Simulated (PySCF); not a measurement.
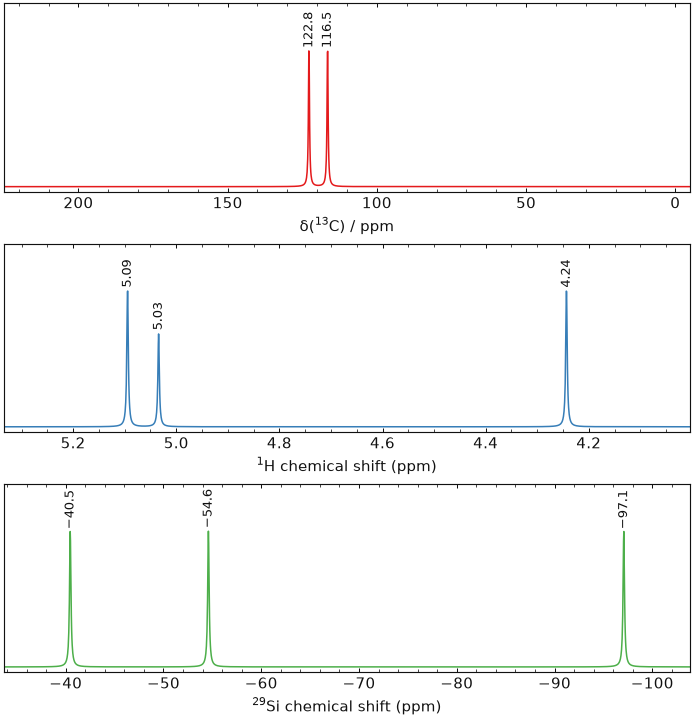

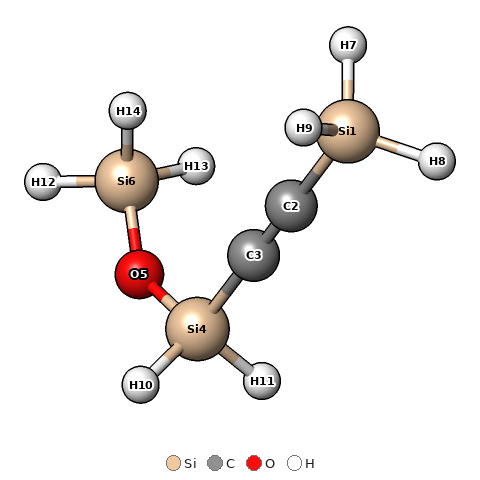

Spectrum and numbered structure of C₂H₈OSi₃, SMILES [SiH3]C#C[SiH2]O[SiH3]. GIAO shifts, PBE0/pcSseg-2 in PySCF 2.14.0, at a PBE0-D3(BJ)/def2-SVP geometry (no frequency check), against TMS for ¹³C, TMS for ¹H and TMS for ²⁹Si computed at the same level. Gas phase, fully decoupled, line heights follow the number of nuclei, widths are arbitrary (no quadrupolar broadening); values of one conformer, averaged over methyl-type rotors and exact or near symmetry; other conformers aren't averaged in.

Which atoms give which ¹³C line?

```
δ (ppm)  nuclei  atoms
  122.8       1     C3
  116.5       1     C2
```

Assign the ¹H signals to the numbered atoms.

| δ (ppm) | nuclei | atoms |
| --- | --- | --- |
| 5.09 | 3 | H12, H13, H14 |
| 5.03 | 2 | H10, H11 |
| 4.24 | 3 | H7, H8, H9 |

The order of signals that lie close, as those under 0.08 ppm apart, is within the error of the method.

Which ²⁹Si nuclei are the least shielded, and which the most?

Least shielded: Si6 at −40.5 ppm. Most shielded: Si1 at −97.1 ppm.

The PBE0/pcSseg-2 NMR shielding run behind this (14 atoms in its input) took 69 s of wall time on one thread (processor not recorded).
